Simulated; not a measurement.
**O: single-point calculation**

O (P6₃/mmc, 2 atoms in the cell), computed with DFT, PBE, PAW with the program's default frozen-core files, scalar-relativistic, no spin polarisation.

It belongs to a series of runs on one base structure; here: volume scaled by 0.65, PAW files. Figures and captions count atoms from 1; the log counts them from 0 in places.

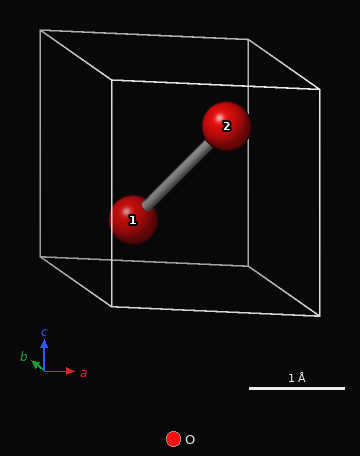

**Figure 1.** The structure as given in the input (ball-and-stick view of the cell of the calculation, seen slightly off an axis; atoms are numbered from 1 in the order of the input). Near neighbours in the crystal (not all of them lie inside the picture): O has 6 O at 1.78 Å.

### Input
```yaml
crystal:
  lattice:
    - [2.2277551655, 0.0, 0.0]
    - [-1.1138775827, 1.9292925667, 0.0]
    - [0.0, 0.0, 2.4652406596]
  atoms:
    - { symbol: O, position: [0.3333333333, 0.6666666667, 0.25] }
    - { symbol: O, position: [0.6666666667, 0.3333333333, 0.75] }
kpoints:
  mp_grid: { grid: [17, 17, 9] }
scf:
  occupations: { method: fermi_dirac, width: 0.08 }
hamiltonian:
  xc: pbe
  pseudopotentials: { kind: paw }
output:
  forces: true
  stress: true
  eigenvalues: true
  populations: true
```

Hardware: 1 thread of Intel Xeon (Granite Rapids), 64 GiB of memory available, shared host.

Run as:
```bash
dft run input.yaml --threads 1 --pin off --max-ram 2048MiB --backend cpu --events-out ev --progress --plain --runs-dir out
```

### What the program printed
```
Engine: dft, x86_64-unknown-linux-gnu
Pseudopotentials: kind: paw
Pseudopotential: O, paw, valence charge 6, recommended cutoff 420 eV (normal), O.paw
Functional definition: PBE
  parameter kappa = 0.804
  parameter beta = 0.06672455060314922
  exchange = pbe_x(kappa = kappa, mu = beta*pi^2/3)
  correlation = pbe_c(beta = beta)
Crystal: 2 atoms, lattice volume = 10.596 Å³
Basis set: ecut = 420 eV, 213 PW (Γ), exchange–correlation on 30×30×36 points (8 copies of the dense FFT grid, shifted against one another)
Bands: 10, of which v1, the nominal top of the filled ones, is band 6 counted from 1 (5 counted from 0)
Symmetry: 24 space group operations
Space group: P63/mmc (ITA 194), of the structure as read, at distance tolerance 2.2e-5 Å
k-points: 165 of 2601
Non-local potential: O, projectors of the file, l = 0: 2, l = 1: 2, l = 2: 1
PAW form: soft (Blöchl's): semilocal exchange-correlation on the pseudo side does not see the compensation charge
PAW one-centre angular grid: O, 110 points (default); XC on 64 Gauss nodes
Initial density: superposition of atomic densities (neutral atoms: chi_scale 0, normalization atom), corrected by the library's trained network
Initial wavefunctions: pseudopotential atomic-orbital guess
Functional: x = pbe(κ = 0.804, μ = 0.2195149727645171), c = pbe(β = 0.06672455060314922)
SCF iter   1: F=—  HF=-1123.766516 eV  |F-HF|=—  |Δ(HF+E_count)|=         —  Δρ=1.25e-2  dr2=4.74e-3  ethr=1.77e-3  ⟨swp⟩=4.8  Hψ=9156  notcnv=0
preconditioner: auto → none  [metal: Δε(μ)=0.006 eV  Ē_g=22.098 eV  σ=0.080 eV  W_gap=0.02  n_scr=2 (ndim 8)  ℏωp=39.5 eV  f_vac=0.000  D(μ)=0.83/eV (n_scr^D=8)  sad-step TF]
SCF iter   2: F=—  HF=-1123.766558 eV  |F-HF|=—  |Δ(HF+E_count)|=   4.15e-5  Δρ=6.47e-3  dr2=1.38e-3  ethr=3.95e-5  ⟨swp⟩=1.0  Hψ=2970  notcnv=0
SCF iter   3: F=—  HF=-1123.766872 eV  |F-HF|=—  |Δ(HF+E_count)|=   3.14e-4  Δρ=4.91e-4  dr2=8.23e-6  ethr=1.15e-5  ⟨swp⟩=2.0  Hψ=2644  notcnv=0
SCF iter   4: F=—  HF=-1123.766876 eV  |F-HF|=—  |Δ(HF+E_count)|=   3.71e-6  Δρ=5.73e-5  dr2=1.36e-7  ethr=6.86e-8  ⟨swp⟩=2.4  Hψ=2699  notcnv=0
iter 5 did not close the SCF: its close was put off for the readings that it lacked (scf_convergence_deferred on its scf_iter line)
SCF iter   5: F=-1123.766876 eV  HF=-1123.766876 eV  |F-HF|=1.32e-9  |Δ(HF+E_count)|=   5.11e-8  Δρ=6.16e-6  dr2=1.43e-9  ethr=1.13e-9  ⟨swp⟩=2.2  Hψ=2627  notcnv=0
SCF iter   6: F=-1123.766876 eV  HF=-1123.766876 eV  |F-HF|=9.32e-12  |Δ(HF+E_count)|=   1.53e-9  Δρ=5.66e-7  dr2=6.23e-12  ethr=1.19e-11  ⟨swp⟩=1.5  Hψ=5485  notcnv=0
the search or the solves at the SCF's close seem to have found levels that the self-consistency loop had missed (the run counts 1). By its estimate they hold under 1e-12 electrons; where the run keeps them, the occupations were computed again with them
SCF 1 converged in 6 iterations: F = -1123.766876 eV  dr2 = 6.23e-12
  greatest PAW one-centre occupation: 0.918 electrons in one spin orbital (limit 2), on the O atom at site 1 (counted from 0), in its partial waves of l = 0
```

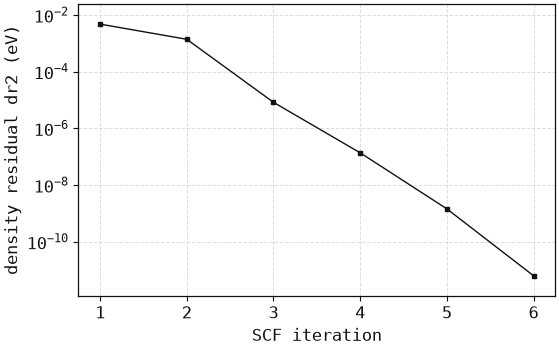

**Figure 2.** Convergence of the self-consistent field: density residual dr2 against the SCF iteration. The residual falls at every step.

```
SCF converged after 6 iterations
Free energy (F): -1123.766876 eV
Harris-Foulkes:  -1123.766876 eV  (|F-HF|=9.32e-12)
Internal energy: -1123.749227 eV  (E = F + TS)
E sigma→0 (E₀):  -1123.758051 eV
Entropy (-TS):   -0.017649 eV (-8.824 meV/atom)
Fermi energy:    13.228979 eV
--- Per-component energies (eV) ---
  E_band       = 36.145530
  E_kinetic    = 353.006560
  E_local      = -374.243303  (includes V_loc(G=0)·N_el)
  E_nonlocal   = 98.046666
  E_hartree    = 108.236096
  E_xc         = -148.486512
  E_vxc        = -189.821145  (∫ρ·V_xc dr)
  E_paw        = -312.545150  (= ΣΔE_a)
  E_vpaw       = -67.319843  (= ΣTr[D̂ρ^β])
  E_aug_tail   = 0.004419  (compensation charges beyond the density's cutoff)
  E_ewald      = -847.768002
  E_smearing   = -0.017649  (= −TS)
  E_closure    = 0.000000  (closes the sum)
  Σ components = -1123.766876   (vs F -1123.766876, Δ=0.00e0)
--- Forces (eV/Å), atoms counted from 1 ---
  atom   1  O      0.00000000     0.00000000     0.00000000
  atom   2  O     -0.00000000    -0.00000000    -0.00000000
  max |Σ_I F_I| component: 1.85e-17 eV/Å
--- Stress (GPa, compression-positive) ---
      156.605136       0.000000       0.000000
        0.000000     156.605136      -0.000000
        0.000000      -0.000000     156.981917
  P = ⅓ Tr σ = 156.7307 GPa (1567.307 kbar)
--- Band table (eV; the first three rows and the last of 165) ---
  k-point 0: bands = ["-14.5557", "0.4906", "4.0841", "10.0147", "10.0147", "14.4461", "14.4461", "17.3534", "30.8487", "34.5137"]
  k-point 1: bands = ["-14.3178", "-1.1598", "5.6092", "10.1538", "10.1538", "14.3337", "14.3337", "17.0741", "31.4739", "34.7134"]
  k-point 2: bands = ["-13.6074", "-3.8150", "7.9212", "10.5559", "10.5559", "13.9960", "13.9960", "16.2886", "33.2027", "35.2803"]
  k-point 164: bands = ["-5.1723", "-4.9012", "2.4851", "2.7530", "6.1856", "8.0678", "16.8850", "17.0143", "36.2931", "37.2077"]
--- Löwdin populations: 2 sites ---
  site symbol       q [e]
     0      O      5.9820
     1      O      5.9820
  spilling = 0.003001 (of n_electrons = 12.000000)
```

### Key numbers

- outcome: converged
- space group (tolerance 0.01 Å): P6₃/mmc (194)
- electrons treated: 12
- free energy: −1123.7669 eV
- Fermi energy: 13.229 eV
- pressure: 156.73 GPa
- largest force (length of the vector): under 0.001 eV/Å
- wall time: 0.84 s
- peak memory: 0.32 GiB

### Remarks

The cell is under a pressure of 157 GPa at this level, so it is not at its equilibrium volume.
